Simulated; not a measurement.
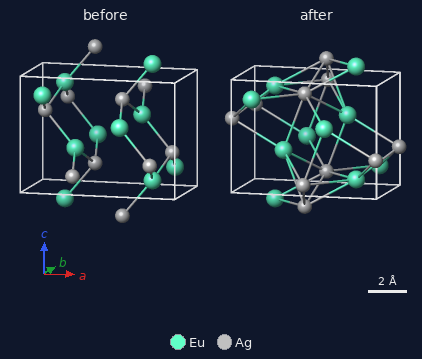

The structure of solid EuAg (a generated structure, set up in Pnma) (coarse preliminary run) before (left) and after (right) a relaxation, at one scale.

The picture is a ball-and-stick view of the cell of the calculation, seen slightly off an axis.

Computed with an electronic-structure code, DFT r2SCAN, scalar-relativistic, plane waves, PAW. Settings: plane-wave cutoff 500 eV; k-point mesh 4 × 4 × 4; occupations gaussian; smearing width 0.1 eV; collinear spin; cell and atoms relaxed; force threshold 0.05 eV/Å; at most 80 steps.

Describe what moved and what it gained.

The energy falls by 9.332 eV per cell of the calculation in 8 accepted moves (9 points after the start). The largest force component goes from 3.1 to 0.035 eV/Å. The pressure goes from 13.09 to 0.24 GPa. The SCF was repeated once at an unchanged geometry on a basis and grid sized afresh for the cell, which shifted the energy by 2.6 meV per cell of the calculation at most. The largest moves relative to the cell, 1.33 Å, are those of Ag atoms. By element the largest moves are Ag 1.33 Å, Eu 0.05 Å. The drawn cell changes as follows: a 8.490 → 7.985 Å (−6.0 %), b 4.552 → 4.738 Å (+4.1 %), c 6.262 → 6.068 Å (−3.1 %); the volume changes by −5.1 %. Near-neighbour distances that change, for instance: Ag–Eu 4.385 → 3.211 Å, Ag–Eu 4.429 → 3.286 Å, Ag–Ag 3.918 → 2.878 Å, Ag–Eu 2.596 → 3.267 Å. New bonds form, among them: Ag–Ag (3.92 → 2.88 Å), Ag–Eu (4.38 → 3.21 Å), Ag–Eu (4.43 → 3.29 Å). Among the angles between lasting bonds that change: Ag–Eu–Ag 122.5° → 93.0°, Eu–Ag–Eu 122.5° → 93.0°, Eu–Ag–Eu 103.1° → 76.0°. The space group stays Pnma (No. 62). Cost: 120 s on 8 threads of AMD EPYC 9R45 96-Core Processor (Zen 5), on a shared host, peak memory 2.7 GiB.

Limits of the set-up: 4f states are treated without a Hubbard U.
